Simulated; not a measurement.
```xyz
10

B    -0.6020   -0.6035   -0.1613
O     0.3845   -0.2009    0.6853
C     1.1078    0.9845    0.4227
H     0.4459    1.8541    0.3958
O    -0.9056    0.1299   -1.2726
O    -1.2942   -1.7537    0.1047
H     1.6363    0.9218   -0.5322
H     1.8338    1.1118    1.2259
H    -1.6181   -0.2672   -1.7780
H    -0.9883   -2.1769    0.9098
```

The reactant side of a reaction path; geometry: PBE0-D4/def2-TZVP.

Theory: RKS PBE0-D4/def2-TZVPP.

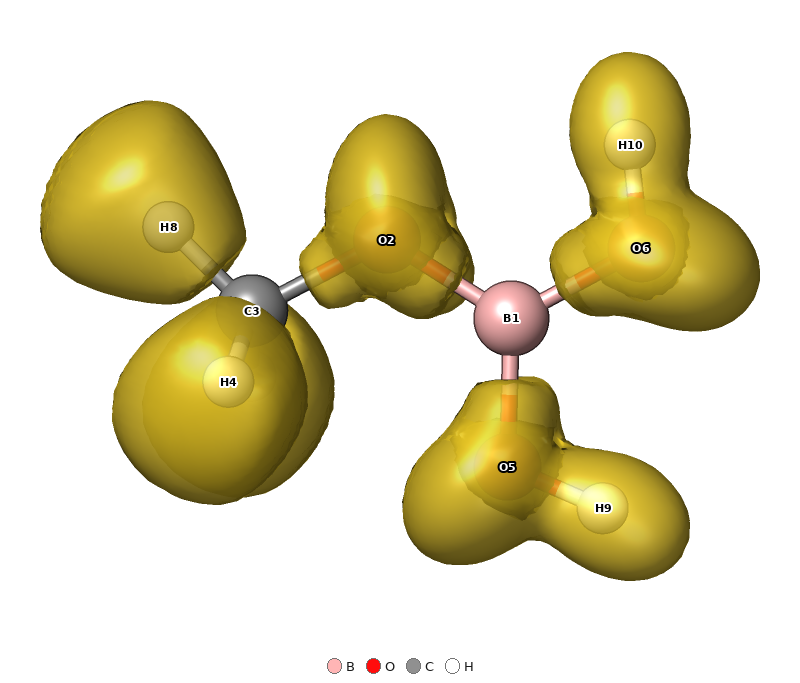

CH5BO3. Isosurface of the ELF at 0.75 (yellow), seen across its widest extent. Only the valence region is drawn (cores and ρ < 0.01 e/Å³ removed).

### Identify the bonds, lone pairs and shells in this picture.

The surface consists of three regions around hydrogen nuclei, one region on O in which the atom's valence shell and bonds are merged and two joined regions spread over several atoms (H, O), in which their bonds and any lone pairs are merged.

Values along some short contacts:
B–O (1.36 Å): the ELF peaks at about 0.90 between the atoms; a short, strongly polar bond. C–O (1.41 Å): the ELF peaks at about 0.85 between the atoms (a polar covalent bond).

Cost: the PBE0-D4/def2-TZVPP run behind this (10 atoms in its input) needed 4.6 s on 4 threads of AMD EPYC. The command was `dft run in.yaml --threads 4 --pin off --events-out ev --progress --plain --max-ram 9574MiB`. The host was shared, so the time is rough. The program was a development build.
